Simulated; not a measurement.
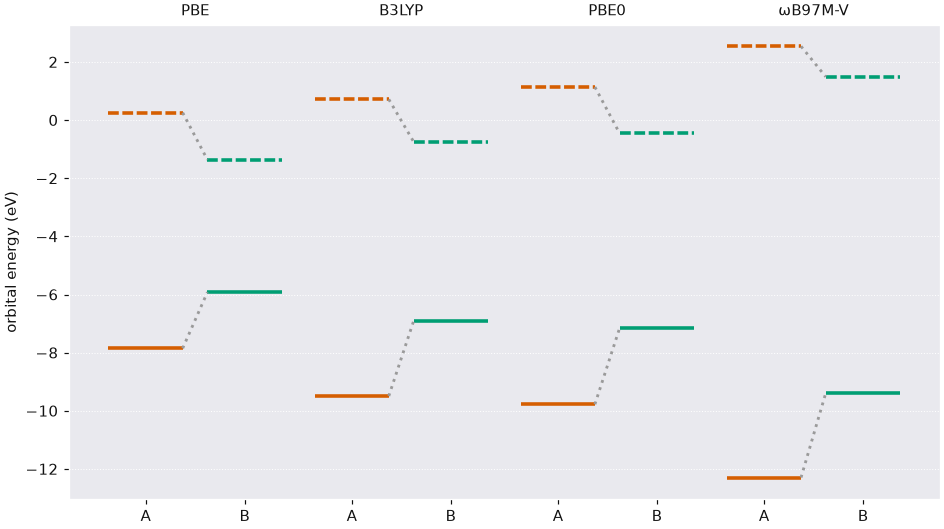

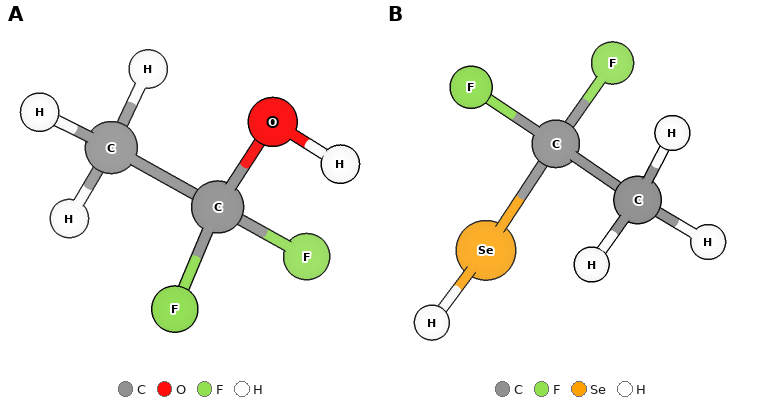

One change: A, C₂H₄F₂O (SMILES CC(O)(F)F), becomes B, C₂H₄F₂Se (SMILES CC(F)(F)[SeH]). OH on C is replaced by SeH. HOMO (solid) and LUMO (dashed) computed in def2-TZVPP at PBE0-D4/def2-TZVP geometries, both minima by their frequencies, gas phase. Empty levels above zero depend strongly on the basis.

Q: What does the change do to HOMO and LUMO?

A: PBE: the HOMO rises by 1.93 eV, the LUMO falls by 1.62 eV, and the separation goes from 8.11 to 4.56 eV. B3LYP: the HOMO rises by 2.57 eV, the LUMO falls by 1.45 eV, and the separation goes from 10.21 to 6.18 eV. PBE0: the HOMO rises by 2.62 eV, the LUMO falls by 1.60 eV, and the separation goes from 10.91 to 6.69 eV. ωB97M-V: the HOMO rises by 2.91 eV, the LUMO falls by 1.05 eV, and the separation goes from 14.83 to 10.88 eV.

Q: Do the functionals agree on the effect?

A: They agree on the direction for both levels; the HOMO shift lies between 1.93 and 2.91 eV and the LUMO shift between −1.62 and −1.05 eV, while the separations themselves differ by up to 6.7 eV between functionals.
